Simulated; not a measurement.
# NaPSe3: what a guessed cell relaxes into, part 2 of 3

Where does this trial cell of NaPSe3 go when cell and atoms are let free?

DFT PBE, scalar-relativistic, plane waves, PAW. The steps go on from the part before.

## Step 3: Coarse relaxation

File input.yaml:

```yaml
crystal:
  lattice:
    - [4.73862038, 0.0, 0.0]
    - [0.0, 4.73862038, 0.0]
    - [0.0, 0.0, 4.73862038]
  atoms:
    - { symbol: Na, position: [0.5, 0.5, 0.5] }
    - { symbol: P, position: [0.0, 0.0, 0.0] }
    - { symbol: Se, position: [0.5, 0.0, 0.0] }
    - { symbol: Se, position: [0.0, 0.5, 0.0] }
    - { symbol: Se, position: [0.0, 0.0, 0.5] }
basis:
  ecutwfc: 420
kpoints:
  mp_grid: { grid: [4, 4, 4] }
hamiltonian:
  xc: pbe
scf:
  occupations: { method: gaussian, width: 0.1 }
  lower_state_search: "off"
output:
  forces: true
  stress: true
  eigenvalues: true
relax:
  adjacent_minimum: "off"
  f_tol: 0.04
  max_steps: 70
  cell: { stress_tol: 0.4 }
```

The run is started by

```bash
$ dft run input.yaml --threads 1 --pin off --max-ram 2048MiB --backend cpu --events-out ev --progress --plain --runs-dir out
```

Standard output:

```text
Warning: RAYON_NUM_THREADS=1 ignored (pool sized by the plan → 1); use --threads N
Engine: dft, aarch64-unknown-linux-gnu
Pseudopotentials: kind: paw
Pseudopotential: Na, paw, valence charge 9, recommended cutoff 420 eV (normal), Na.paw
Pseudopotential: P, paw, valence charge 5, recommended cutoff 420 eV (normal), P.paw
Pseudopotential: Se, paw, valence charge 16, recommended cutoff 420 eV (normal), Se.paw
Functional definition: PBE
  parameter kappa = 0.804
  parameter beta = 0.06672455060314922
  exchange = pbe_x(kappa = kappa, mu = beta*pi^2/3)
  correlation = pbe_c(beta = beta)
Crystal: 5 atoms, lattice volume = 106.403 Å³
Basis set: ecut = 420 eV, 2103 PW (Γ), exchange–correlation on 64×64×64 points (8 copies of the dense FFT grid, shifted against one another)
Bands: 38, of which v1, the nominal top of the filled ones, is band 31 counted from 1 (30 counted from 0)
Symmetry: 48 space group operations
Space group: Pm-3m (ITA 221), of the structure as read, at distance tolerance 4.7e-5 Å
k-points: 10 of 64
Non-local potential: Na, projectors of the file, l = 0: 3, l = 1: 2, l = 2: 1
Non-local potential: P, projectors of the file, l = 0: 2, l = 1: 2, l = 2: 2
Non-local potential: Se, projectors of the file, l = 0: 2, l = 1: 2, l = 2: 3, l = 3: 1
PAW form: soft (Blöchl's): semilocal exchange-correlation on the pseudo side does not see the compensation charge
PAW one-centre angular grid: Na, 110 points (default); XC on 64 Gauss nodes
PAW one-centre angular grid: P, 110 points (default); XC on 64 Gauss nodes
PAW one-centre angular grid: Se, 590 points (default); XC on 64 Gauss nodes
Initial density: superposition of atomic densities (neutral atoms: chi_scale 0, normalization atom), corrected by the library's trained network
Initial wavefunctions: pseudopotential atomic-orbital guess
Functional: x = pbe(κ = 0.804, μ = 0.2195149727645171), c = pbe(β = 0.06672455060314922)
SCF iter   1: F=—  HF=-18648.888456 eV  |F-HF|=—  |Δ(HF+E_count)|=         —  Δρ=5.97e-3  dr2=9.17e-2  ethr=1.77e-3  ⟨swp⟩=6.0  Hψ=1504  notcnv=0  defer=7
preconditioner: auto → LDOS  [metal: Δε(μ)=0.038 eV  Ē_g=10.432 eV  σ=0.100 eV  W_gap=0.21  n_scr=26 (ndim 8)  ℏωp=17.6 eV  f_vac=0.021  D(μ)=6.61/eV (n_scr^D=80)  β→1.0]
SCF iter   2: F=—  HF=-18648.877838 eV  |F-HF|=—  |Δ(HF+E_count)|=   1.06e-2  Δρ=3.74e-3  dr2=1.61e-2  ethr=1.48e-4  ⟨swp⟩=2.0  Hψ=573  notcnv=0  defer=10
SCF iter   3: F=—  HF=-18648.875287 eV  |F-HF|=—  |Δ(HF+E_count)|=   2.55e-3  Δρ=1.61e-3  dr2=6.08e-3  ethr=2.60e-5  ⟨swp⟩=2.2  Hψ=505  notcnv=0  defer=10
SCF iter   4: F=—  HF=-18648.874560 eV  |F-HF|=—  |Δ(HF+E_count)|=   7.27e-4  Δρ=4.15e-4  dr2=3.81e-4  ethr=9.81e-6  ⟨swp⟩=1.6  Hψ=384  notcnv=0  defer=10
SCF iter   5: F=—  HF=-18648.874506 eV  |F-HF|=—  |Δ(HF+E_count)|=   5.44e-5  Δρ=6.30e-5  dr2=4.88e-6  ethr=6.15e-7  ⟨swp⟩=2.4  Hψ=574  notcnv=0  defer=10
SCF iter   6: F=—  HF=-18648.874415 eV  |F-HF|=—  |Δ(HF+E_count)|=   9.07e-5  Δρ=2.06e-5  dr2=5.36e-7  ethr=7.86e-9  ⟨swp⟩=2.1  Hψ=666  notcnv=0  defer=10
SCF iter   7: F=-18648.874415 eV  HF=-18648.874415 eV  |F-HF|=3.62e-9  |Δ(HF+E_count)|=   1.65e-7  Δρ=6.20e-6  dr2=4.68e-8  ethr=1.61e-10  ⟨swp⟩=10.0  Hψ=1886  notcnv=0
SCF 1 converged in 7 iterations: F = -18648.874415 eV  dr2 = 4.68e-8
relax step   1: F+E_penalty+E_count = -18648.87441515 eV  Δ(F+E_penalty+E_count) = +0.000e0 eV  max|allowed force component| = 2.431e-28 eV/Å  Δτ_max = 0.0000 Å  P = +7.924 GPa  Ω = 106.403 Å³  (7 SCF iters, dr2 threshold 1.00e-7 eV, accepted)
Crystal: 5 atoms, lattice volume = 116.684 Å³
Basis set: ecut = 420 eV, 2301 PW (Γ), exchange–correlation on 64×64×64 points (8 copies of the dense FFT grid, shifted against one another)
Initial density: handed on by an earlier stage of this run
Initial wavefunctions: those handed on with the density
iter 1 solved again at ethr=1.19e-4 eV; its pass at ethr=3.10e-3 eV (dr2=7.37e-2 eV) is discarded
SCF iter   1: F=—  HF=-18649.193932 eV  |F-HF|=—  |Δ(HF+E_count)|=         —  Δρ=4.93e-3  dr2=7.27e-2  ethr=1.19e-4  ⟨swp⟩=2.1  Hψ=2159  notcnv=0
preconditioner: auto → LDOS  [metal: Δε(μ)=0.012 eV  Ē_g=10.013 eV  σ=0.100 eV  W_gap=0.07  n_scr=26 (ndim 8)  ℏωp=16.8 eV  f_vac=0.060  D(μ)=12.80/eV (n_scr^D=178)  β→1.0]
SCF iter   2: F=—  HF=-18649.183486 eV  |F-HF|=—  |Δ(HF+E_count)|=   1.04e-2  Δρ=3.62e-3  dr2=1.02e-2  ethr=1.17e-4  ⟨swp⟩=2.0  Hψ=756  notcnv=0
SCF iter   3: F=—  HF=-18649.181272 eV  |F-HF|=—  |Δ(HF+E_count)|=   2.21e-3  Δρ=1.34e-3  dr2=5.07e-3  ethr=1.65e-5  ⟨swp⟩=2.0  Hψ=675  notcnv=0
SCF iter   4: F=—  HF=-18649.180923 eV  |F-HF|=—  |Δ(HF+E_count)|=   3.49e-4  Δρ=6.93e-4  dr2=1.34e-3  ethr=8.18e-6  ⟨swp⟩=1.0  Hψ=380  notcnv=0
SCF iter   5: F=—  HF=-18649.180756 eV  |F-HF|=—  |Δ(HF+E_count)|=   1.67e-4  Δρ=1.92e-4  dr2=1.03e-4  ethr=2.16e-6  ⟨swp⟩=2.0  Hψ=414  notcnv=0
SCF iter   6: F=—  HF=-18649.180850 eV  |F-HF|=—  |Δ(HF+E_count)|=   9.41e-5  Δρ=4.02e-5  dr2=2.21e-6  ethr=1.65e-7  ⟨swp⟩=2.0  Hψ=461  notcnv=0
SCF iter   7: F=-18649.180851 eV  HF=-18649.180851 eV  |F-HF|=1.70e-7  |Δ(HF+E_count)|=   1.26e-6  Δρ=1.31e-5  dr2=2.60e-7  ethr=8.06e-10  ⟨swp⟩=8.1  Hψ=1777  notcnv=0
SCF 2 converged in 7 iterations: F = -18649.180851 eV  dr2 = 2.60e-7
relax step   2: F+E_penalty+E_count = -18649.18085092 eV  Δ(F+E_penalty+E_count) = -3.064e-1 eV  max|allowed force component| = 7.560e-30 eV/Å  Δτ_max = 0.0000 Å  P = +2.104 GPa  Ω = 116.684 Å³  energy of the carried Pulay correction = -7.505e-4 eV  (7 SCF iters, dr2 threshold 5.00e-7 eV, accepted)
Crystal: 5 atoms, lattice volume = 120.904 Å³
Basis set: ecut = 420 eV, 2373 PW (Γ), exchange–correlation on 64×64×64 points (8 copies of the dense FFT grid, shifted against one another)
iter 1 solved again at ethr=1.77e-5 eV; its pass at ethr=3.10e-3 eV (dr2=1.10e-2 eV) is discarded
SCF iter   1: F=—  HF=-18649.214651 eV  |F-HF|=—  |Δ(HF+E_count)|=         —  Δρ=1.88e-3  dr2=1.10e-2  ethr=1.77e-5  ⟨swp⟩=1.5  Hψ=2156  notcnv=0
preconditioner: auto → LDOS  [metal: Δε(μ)=0.004 eV  Ē_g=9.827 eV  σ=0.100 eV  W_gap=0.02  n_scr=26 (ndim 8)  ℏωp=16.5 eV  f_vac=0.074  D(μ)=13.04/eV (n_scr^D=178)  β→1.0]
SCF iter   2: F=—  HF=-18649.212985 eV  |F-HF|=—  |Δ(HF+E_count)|=   1.67e-3  Δρ=1.43e-3  dr2=1.75e-3  ethr=1.77e-5  ⟨swp⟩=2.0  Hψ=668  notcnv=0
SCF iter   3: F=—  HF=-18649.212605 eV  |F-HF|=—  |Δ(HF+E_count)|=   3.80e-4  Δρ=4.29e-4  dr2=5.84e-4  ethr=2.82e-6  ⟨swp⟩=2.0  Hψ=664  notcnv=0
SCF iter   4: F=—  HF=-18649.212562 eV  |F-HF|=—  |Δ(HF+E_count)|=   4.33e-5  Δρ=2.06e-4  dr2=1.29e-4  ethr=9.41e-7  ⟨swp⟩=1.0  Hψ=380  notcnv=0
SCF iter   5: F=—  HF=-18649.212752 eV  |F-HF|=—  |Δ(HF+E_count)|=   1.90e-4  Δρ=4.71e-5  dr2=5.53e-6  ethr=2.08e-7  ⟨swp⟩=2.0  Hψ=466  notcnv=0
SCF iter   6: F=-18649.212751 eV  HF=-18649.212751 eV  |F-HF|=1.77e-8  |Δ(HF+E_count)|=   2.80e-7  Δρ=1.15e-5  dr2=1.92e-7  ethr=8.06e-10  ⟨swp⟩=5.6  Hψ=2060  notcnv=0
SCF 3 converged in 6 iterations: F = -18649.212751 eV  dr2 = 1.92e-7
relax step   3: F+E_penalty+E_count = -18649.21275136 eV  Δ(F+E_penalty+E_count) = -3.190e-2 eV  max|allowed force component| = 1.315e-29 eV/Å  Δτ_max = 0.0000 Å  P = +0.394 GPa  Ω = 120.904 Å³  energy of the carried Pulay correction = -1.039e-3 eV  (6 SCF iters, dr2 threshold 5.00e-7 eV, accepted)
Basis set: ecut = 420 eV, 2373 PW (Γ), exchange–correlation on 72×72×72 points (8 copies of the dense FFT grid, shifted against one another)
Initial wavefunctions: pseudopotential atomic-orbital guess (no wavefunctions were taken with the density)
iter 1 solved again at ethr=8.81e-8 eV; its pass at ethr=3.10e-3 eV (dr2=5.46e-5 eV) is discarded
SCF iter   1: F=—  HF=-18649.183229 eV  |F-HF|=—  |Δ(HF+E_count)|=         —  Δρ=1.19e-3  dr2=7.29e-5  ethr=8.81e-8  ⟨swp⟩=3.9  Hψ=2422  notcnv=0
preconditioner: auto → LDOS  [metal: Δε(μ)=0.004 eV  Ē_g=9.791 eV  σ=0.100 eV  W_gap=0.02  n_scr=26 (ndim 8)  ℏωp=16.5 eV  f_vac=0.072  D(μ)=12.86/eV (n_scr^D=170)  β→1.0]
SCF iter   2: F=—  HF=-18649.214247 eV  |F-HF|=—  |Δ(HF+E_count)|=   3.10e-2  Δρ=7.29e-5  dr2=1.80e-5  ethr=8.81e-8  ⟨swp⟩=2.4  Hψ=699  notcnv=0
SCF iter   3: F=—  HF=-18649.214241 eV  |F-HF|=—  |Δ(HF+E_count)|=   6.02e-6  Δρ=4.27e-5  dr2=3.03e-6  ethr=2.90e-8  ⟨swp⟩=2.0  Hψ=436  notcnv=0
SCF iter   4: F=—  HF=-18649.214253 eV  |F-HF|=—  |Δ(HF+E_count)|=   1.22e-5  Δρ=1.93e-5  dr2=1.21e-6  ethr=4.89e-9  ⟨swp⟩=2.0  Hψ=468  notcnv=0
SCF iter   5: F=—  HF=-18649.214253 eV  |F-HF|=—  |Δ(HF+E_count)|=   3.86e-8  Δρ=6.77e-6  dr2=8.96e-8  ethr=1.94e-9  ⟨swp⟩=2.1  Hψ=508  notcnv=0
SCF iter   6: F=—  HF=-18649.214253 eV  |F-HF|=—  |Δ(HF+E_count)|=   2.59e-8  Δρ=2.45e-6  dr2=1.38e-8  ethr=1.45e-10  ⟨swp⟩=2.0  Hψ=445  notcnv=0
SCF iter   7: F=-18649.214253 eV  HF=-18649.214253 eV  |F-HF|=7.53e-10  |Δ(HF+E_count)|=  7.28e-10  Δρ=8.66e-7  dr2=7.48e-10  ethr=5.16e-12  ⟨swp⟩=5.4  Hψ=1349  notcnv=0
SCF 4 converged in 7 iterations: F = -18649.214253 eV  dr2 = 7.48e-10
relax step   4: F+E_penalty+E_count = -18649.21425283 eV  Δ(F+E_penalty+E_count) = -1.501e-3 eV  max|allowed force component| = 1.354e-29 eV/Å  Δτ_max = 0.0000 Å  P = +0.411 GPa  Ω = 120.904 Å³  stress off target by 4.11e-1 GPa  SCF on the basis re-selected at this cell (its energy is not comparable with the rows above)  (7 SCF iters)
basis re-selected at this cell: Δ(F+E_penalty+E_count) = -1.501e-3 eV, ΔP = +0.017 GPa vs the last step (what re-selecting the basis moved, of the pressure what is left beyond the Pulay correction that the steps carried, after the strain that the cell walked since its last selection, with what the two solves' SCF thresholds leave and, on support functions, any second-order correction that the steps lacked; it is no measure of the basis error at this ecutwfc). The dense FFT grid was sized anew with the basis: this SCF ran on 36×36×36 points, the steps before it on 32×32×32, so part of this shift can come from that change (see relax.cell in the input reference). This SCF's stress stands 4.11e-1 GPa from its target on what of the cell is left free (relax.cell.stress_tol is 4.00e-1 GPa) and its largest allowed force component is 1.35e-29 eV/Å (relax.f_tol is 4.00e-2 eV/Å): not within both, so this SCF does not close the relaxation
Crystal: 5 atoms, lattice volume = 121.963 Å³
iter 1 solved again at ethr=1.06e-6 eV; its pass at ethr=3.10e-3 eV (dr2=6.56e-4 eV) is discarded
SCF iter   1: F=—  HF=-18649.215827 eV  |F-HF|=—  |Δ(HF+E_count)|=         —  Δρ=4.51e-4  dr2=6.39e-4  ethr=1.06e-6  ⟨swp⟩=2.3  Hψ=1721  notcnv=0
preconditioner: auto → LDOS  [metal: Δε(μ)=0.005 eV  Ē_g=9.778 eV  σ=0.100 eV  W_gap=0.03  n_scr=26 (ndim 8)  ℏωp=16.5 eV  f_vac=0.074  D(μ)=13.03/eV (n_scr^D=178)  β→1.0]
SCF iter   2: F=—  HF=-18649.215722 eV  |F-HF|=—  |Δ(HF+E_count)|=   1.06e-4  Δρ=3.19e-4  dr2=7.54e-5  ethr=1.03e-6  ⟨swp⟩=2.0  Hψ=671  notcnv=0
SCF iter   3: F=—  HF=-18649.215641 eV  |F-HF|=—  |Δ(HF+E_count)|=   8.08e-5  Δρ=9.21e-5  dr2=2.70e-5  ethr=1.22e-7  ⟨swp⟩=2.0  Hψ=673  notcnv=0
SCF iter   4: F=—  HF=-18649.215639 eV  |F-HF|=—  |Δ(HF+E_count)|=   2.02e-6  Δρ=4.03e-5  dr2=5.84e-6  ethr=4.36e-8  ⟨swp⟩=1.1  Hψ=381  notcnv=0
SCF iter   5: F=-18649.215638 eV  HF=-18649.215638 eV  |F-HF|=2.45e-7  |Δ(HF+E_count)|=   6.31e-7  Δρ=1.20e-5  dr2=2.68e-7  ethr=6.80e-10  ⟨swp⟩=4.5  Hψ=1398  notcnv=0
SCF 5 converged in 5 iterations: F = -18649.215638 eV  dr2 = 2.68e-7
relax step   5: F+E_penalty+E_count = -18649.21563805 eV  Δ(F+E_penalty+E_count) = -1.385e-3 eV  max|allowed force component| = 8.750e-30 eV/Å  Δτ_max = 0.0000 Å  P = +0.033 GPa  Ω = 121.963 Å³  energy of the carried Pulay correction = -6.835e-5 eV  (5 SCF iters, dr2 threshold 4.21e-7 eV, accepted)
iter 1 solved again at ethr=2.20e-8 eV; its pass at ethr=3.10e-3 eV (dr2=1.36e-5 eV) is discarded
SCF iter   1: F=—  HF=-18649.213824 eV  |F-HF|=—  |Δ(HF+E_count)|=         —  Δρ=2.49e-4  dr2=2.15e-6  ethr=2.20e-8  ⟨swp⟩=4.6  Hψ=2701  notcnv=0
preconditioner: auto → LDOS  [metal: Δε(μ)=0.003 eV  Ē_g=9.744 eV  σ=0.100 eV  W_gap=0.01  n_scr=26 (ndim 8)  ℏωp=16.5 eV  f_vac=0.074  D(μ)=12.97/eV (n_scr^D=170)  β→1.0]
SCF iter   2: F=—  HF=-18649.215711 eV  |F-HF|=—  |Δ(HF+E_count)|=   1.89e-3  Δρ=9.34e-6  dr2=8.47e-8  ethr=3.47e-9  ⟨swp⟩=2.2  Hψ=691  notcnv=0
SCF iter   3: F=—  HF=-18649.215711 eV  |F-HF|=—  |Δ(HF+E_count)|=   8.75e-8  Δρ=6.03e-6  dr2=4.74e-8  ethr=1.37e-10  ⟨swp⟩=2.2  Hψ=696  notcnv=0
SCF iter   4: F=—  HF=-18649.215711 eV  |F-HF|=—  |Δ(HF+E_count)|=   1.79e-9  Δρ=2.39e-6  dr2=1.24e-8  ethr=7.64e-11  ⟨swp⟩=2.0  Hψ=637  notcnv=0
SCF iter   5: F=-18649.215711 eV  HF=-18649.215711 eV  |F-HF|=1.51e-9  |Δ(HF+E_count)|=   1.23e-9  Δρ=9.47e-7  dr2=2.05e-9  ethr=5.16e-12  ⟨swp⟩=3.9  Hψ=1443  notcnv=0
SCF 6 converged in 5 iterations: F = -18649.215711 eV  dr2 = 2.05e-9
relax step   6: F+E_penalty+E_count = -18649.21571069 eV  Δ(F+E_penalty+E_count) = -7.264e-5 eV  max|allowed force component| = 2.019e-29 eV/Å  Δτ_max = 0.0000 Å  P = +0.032 GPa  Ω = 121.963 Å³  stress off target by 3.22e-2 GPa  SCF on the basis re-selected at this cell (its energy is not comparable with the rows above)  (5 SCF iters)
basis re-selected at this cell: Δ(F+E_penalty+E_count) = -7.264e-5 eV, ΔP = -0.000 GPa vs the last step (what re-selecting the basis moved, of the pressure what is left beyond the Pulay correction that the steps carried, after the strain that the cell walked since its last selection, with what the two solves' SCF thresholds leave and, on support functions, any second-order correction that the steps lacked; it is no measure of the basis error at this ecutwfc). This SCF's stress stands 3.22e-2 GPa from its target on what of the cell is left free (relax.cell.stress_tol is 4.00e-1 GPa) and its largest allowed force component is 2.02e-29 eV/Å (relax.f_tol is 4.00e-2 eV/Å): within both
SCF converged after 5 iterations
Free energy (F): -18649.215711 eV
Harris-Foulkes:  -18649.215711 eV  (|F-HF|=1.51e-9)
Internal energy: -18649.150846 eV  (E = F + TS)
E sigma→0 (E₀):  -18649.183278 eV
Entropy (-TS):   -0.064865 eV (-12.973 meV/atom)
Fermi energy:    6.047297 eV
--- Per-component energies (eV) ---
  E_band       = -1421.125460
  E_kinetic    = 543.530938
  E_local      = -9019.009169  (includes V_loc(G=0)·N_el)
  E_nonlocal   = -1637.343048
  E_hartree    = 4243.891770
  E_xc         = -411.380803
  E_vxc        = -403.191948  (∫ρ·V_xc dr)
  E_paw        = -6567.259133  (= ΣΔE_a)
  E_vpaw       = 607.103622  (= ΣTr[D̂ρ^β])
  E_aug_tail   = -0.001792  (compensation charges beyond the density's cutoff)
  E_ewald      = -5801.579608
  E_smearing   = -0.064865  (= −TS)
  E_closure    = -0.000000  (closes the sum)
  Σ components = -18649.215711   (vs F -18649.215711, Δ=0.00e0)
--- Forces (eV/Å), atoms counted from 1 ---
  atom   1  Na     0.00000000     0.00000000     0.00000000
  atom   2  P     -0.00000000     0.00000000    -0.00000000
  atom   3  Se     0.00000000     0.00000000     0.00000000
  atom   4  Se     0.00000000     0.00000000    -0.00000000
  atom   5  Se     0.00000000     0.00000000    -0.00000000
  max |Σ_I F_I| component: 2.52e-29 eV/Å
--- Stress (GPa, compression-positive) ---
        0.032228       0.000000       0.000000
        0.000000       0.032228       0.000000
        0.000000       0.000000       0.032228
  P = ⅓ Tr σ = 0.0322 GPa (0.322 kbar)
--- Band table (eV; the first three rows and the last of 10) ---
  k-point 0: bands = ["-45.7570", "-41.2952", "-41.2933", "-41.2933", "-41.2449", "-41.2449", "-41.2449", "-41.2421", "-41.2421", "-41.2421", "-41.1093", "-41.1093", "-41.1093", "-41.1084", "-41.1084", "-41.1072", "-17.6653", "-17.6653", "-17.6653", "-8.7484", "-5.6236", "-5.6236", "-1.0361", "-0.0256", "-0.0256", "-0.0256", "5.4318", "5.4318", "5.4318", "5.4673", "5.4673", "5.4673", "8.9323", "11.0503", "11.0503", "11.0503", "12.0545", "12.0545"]
  k-point 1: bands = ["-45.7570", "-41.2949", "-41.2935", "-41.2933", "-41.2449", "-41.2445", "-41.2445", "-41.2425", "-41.2425", "-41.2421", "-41.1093", "-41.1093", "-41.1093", "-41.1084", "-41.1083", "-41.1073", "-17.6658", "-17.6653", "-17.6653", "-8.5345", "-6.0491", "-5.6109", "-1.9404", "0.0833", "0.0833", "1.9714", "4.8720", "4.8720", "5.0206", "5.1436", "5.4764", "5.4764", "9.9285", "10.1885", "11.2252", "12.2716", "12.2716", "12.3369"]
  k-point 2: bands = ["-45.7570", "-41.2945", "-41.2939", "-41.2933", "-41.2449", "-41.2435", "-41.2435", "-41.2435", "-41.2435", "-41.2421", "-41.1093", "-41.1093", "-41.1093", "-41.1084", "-41.1080", "-41.1076", "-17.6663", "-17.6652", "-17.6652", "-8.2312", "-6.5635", "-5.5982", "-2.2468", "0.2054", "0.2054", "3.5267", "4.3830", "4.3830", "4.8932", "5.5022", "5.5022", "5.9751", "6.6499", "11.1900", "11.4402", "12.0992", "13.2484", "13.2484"]
  k-point 9: bands = ["-45.7570", "-41.2939", "-41.2939", "-41.2939", "-41.2437", "-41.2437", "-41.2437", "-41.2433", "-41.2433", "-41.2433", "-41.1097", "-41.1091", "-41.1091", "-41.1080", "-41.1080", "-41.1080", "-17.6659", "-17.6659", "-17.6659", "-6.4669", "-6.4669", "-6.4669", "-5.8783", "2.6000", "2.6000", "2.6000", "4.8374", "4.8374", "6.0455", "6.0455", "6.0455", "6.8952", "6.8952", "6.8952", "8.4742", "8.8131", "14.3482", "14.3482"]
--- Relaxed structure (4 steps of the walk, 4 accepted, 2 SCFs on fresh bases) ---
  F+E_penalty+E_count = -18649.21571069 eV   max|allowed force component| = 2.019e-29 eV/Å   (the final SCF, on the basis selected at the relaxed cell)
  cell:  # Å, volume = 121.9625 Å³
    - [4.9591676396343445, -2.1382117680737565e-50, 1.1555579666323415e-33]
    - [1.0271626370065256e-33, 4.9591676396343445, -1.283953296258157e-34]
    - [1.1555579666323415e-33, -1.283953296258157e-34, 4.9591676396343445]
  atoms:
    - { symbol: Na, position: [0.5, 0.5, 0.5] }
    - { symbol: P, position: [-4.877191561918489e-35, -3.2514610412981475e-35, -8.12865260325782e-35] }
    - { symbol: Se, position: [0.5, 6.719686152028342e-34, -2.709550867754258e-35] }
    - { symbol: Se, position: [-1.2951653147859372e-33, 0.5, -1.3547754338766004e-34] }
    - { symbol: Se, position: [1.6799215380073784e-34, -8.670562776807369e-35, 0.5] }
```

Run time: 36 s. Hardware: 1 thread of Arm Neoverse N1, shared host; peak memory 0.38 GiB.

Relaxation path:

```
step  E - E(step 1) (eV/cell)  largest force component (eV/Å)  pressure (GPa)  volume (Å³)
   1                   0.0000                          0.0000            7.92       106.40
   2                  -0.3064                          0.0000            2.10       116.68
   3                  -0.3383                          0.0000            0.39       120.90
   4                  -0.3398                          0.0000            0.41       120.90
   5                  -0.3412                          0.0000            0.03       121.96
   6                  -0.3413                          0.0000            0.03       121.96
```

Step 1 is the start. Steps 4, 6 each repeat the geometry before them on a plane-wave basis chosen anew, so the energy can jump there without any move.

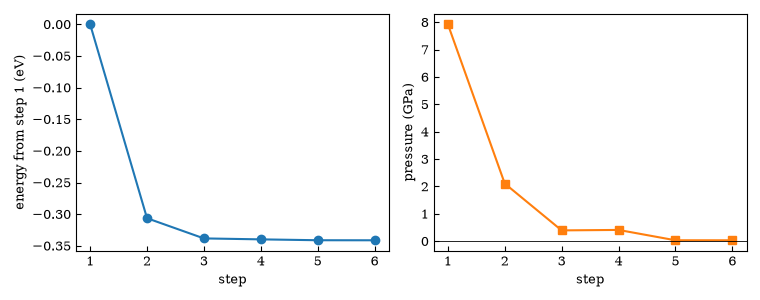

Energy and pressure along the relaxation.

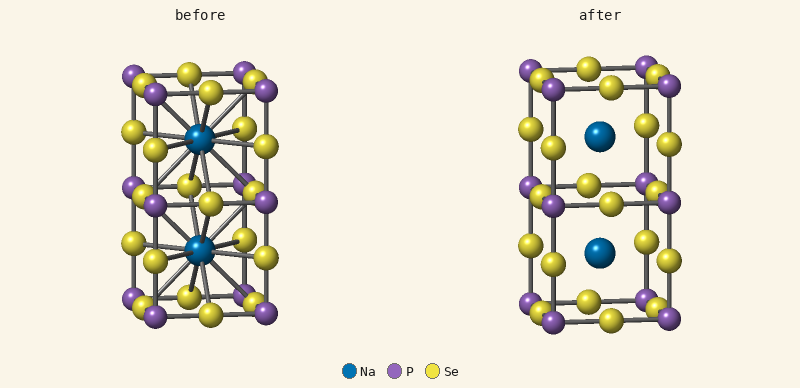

Before and after, at one scale.

|  | before | after | change |
| --- | --- | --- | --- |
| a (Å) | 4.739 | 4.959 | +4.7 % |
| b (Å) | 4.739 | 4.959 | +4.7 % |
| c (Å) | 4.739 | 4.959 | +4.7 % |
| volume (Å³/atom) | 21.28 | 24.39 | +14.6 % |
| shortest distance (Å) | 2.369 | 2.480 | +4.7 % |
| space group (0.01 Å) | Pm-3m | Pm-3m | same |

Forces and stress were held to the start's 48 operations: a distortion of lower symmetry was not tested.

[end of part 2 of 3]
